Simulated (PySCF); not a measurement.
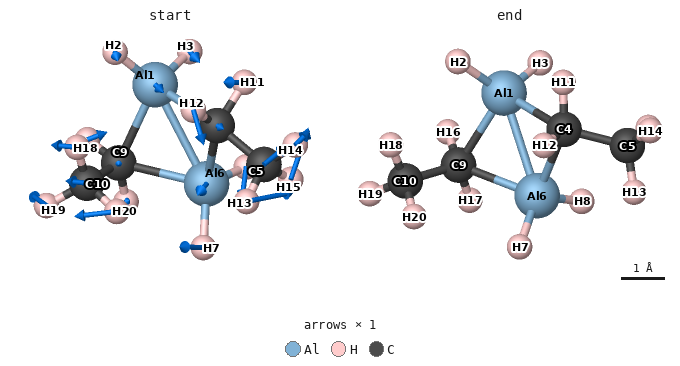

The structure of C4H14Al2 before (left) and after (right) a relaxation, at one scale. The blue arrows give the displacements, at their true length.

The picture is a ball-and-stick view, seen at a tilt.

The start comes from GFN2-xTB. Its atoms were then displaced at random by about 0.03 Å.

Theory: PBE0-D3(BJ)/def2-SVP geometry optimisation, gas phase in PySCF. 

Summarise the run.

H13 moves most after the best rigid fit: 1.40 Å. Largest moves by element: H 1.40 Å, C 0.80 Å, Al 0.57 Å. Some distances before and after: C4–H11 1.240 → 1.112 Å, Al1–H2 1.462 → 1.588 Å, Al1–Al6 2.633 → 2.531 Å, Al1–H3 1.683 → 1.589 Å. Bond angles that change, for instance: Al6–C4–H12 138.9° → 98.2°, Al6–C4–H11 112.5° → 143.0°, Al1–C4–C5 157.7° → 135.2°. Among other motions, torsion angles change about Al6–C9 by about 20°. After 28 geometry steps the energy has fallen by 29.9 kcal/mol. Cost: 5.8 min on 1 thread of Arm Neoverse V1, with other jobs on the host.
